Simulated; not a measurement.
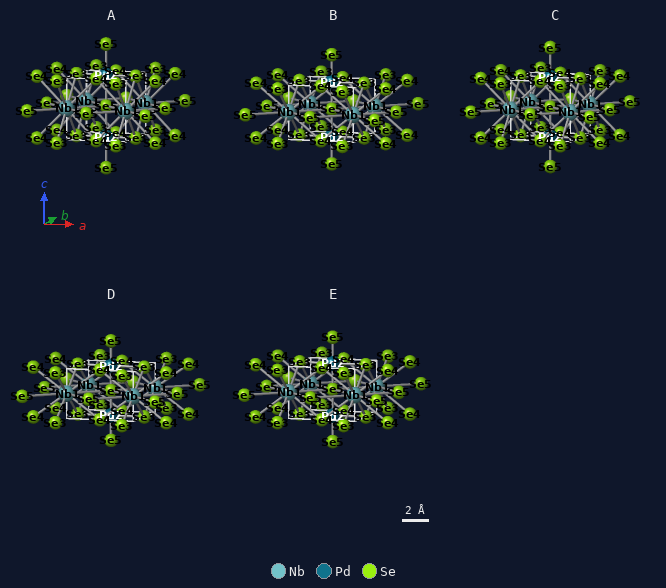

5 geometries from one relaxation of crystalline NbPdSe3 (a generated structure, set up in P4/mmm) (coarse preliminary run), in shuffled order. The picture is a ball-and-stick view of the cell of the calculation, seen slightly off an axis.

Theory: DFT PBE, scalar-relativistic, plane waves, PAW. (plane-wave cutoff 420 eV; k-point mesh 4 × 4 × 4; occupations gaussian; smearing width 0.1 eV; no spin polarisation; cell and atoms relaxed; force threshold 0.04 eV/Å; at most 70 steps)

Question: Order the frames from highest to lowest energy.

Answer: D, E, B, C, A. They are steps 0, 1, 2, 4, 10, at +914 meV per atom, +552 meV per atom, +307 meV per atom, +24.2 meV per atom relative to the last. No atom moves by more than 0.005 Å relative to the cell. Cell: a = b 5.417 → 4.823 Å (−11.0 %), c 3.876 → 4.821 Å (+24.4 %). Volume −1.4 %. Among the contacts that change: Pd2–Se5 1.938 → 2.411 Å, Nb1–Se5 3.831 → 3.410 Å, Pd2–Se3 2.709 → 2.411 Å, Nb1–Se3 3.331 → 3.410 Å. Among the angles between lasting bonds that change: Nb1–Se3–Nb1 71.2° → 90.0°, Nb1–Se3–Nb1 108.8° → 90.0°. The space group (tolerance 0.01 Å) goes from P4/mmm (No. 123) to Pm-3m (No. 221). Over 8 accepted moves (10 points after the start) the energy falls by 914 meV per atom. All forces vanish by symmetry, so only the cell relaxes. Pressure: 18.06 GPa at the start and 0.02 GPa at the end. At 2 points the geometry stayed and the basis and grid were re-selected for the new cell (energy shift of 10.4 meV per atom at most each time).

Limits of the set-up: the k-point mesh is coarse for a cell with partly filled bands.

Timing: the PBE cell relaxation behind this (5 atoms in its input) took 2.9 min of wall time on one thread of Intel Xeon at 2.5 GHz (Skylake/Cascade Lake), with a peak memory of 0.46 GiB. Command: `dft run input.yaml --threads 1 --pin off --max-ram 2560MiB --backend cpu --events-out ev --progress --plain --runs-dir out`. The host was shared, so the time is rough. The program was a development build.
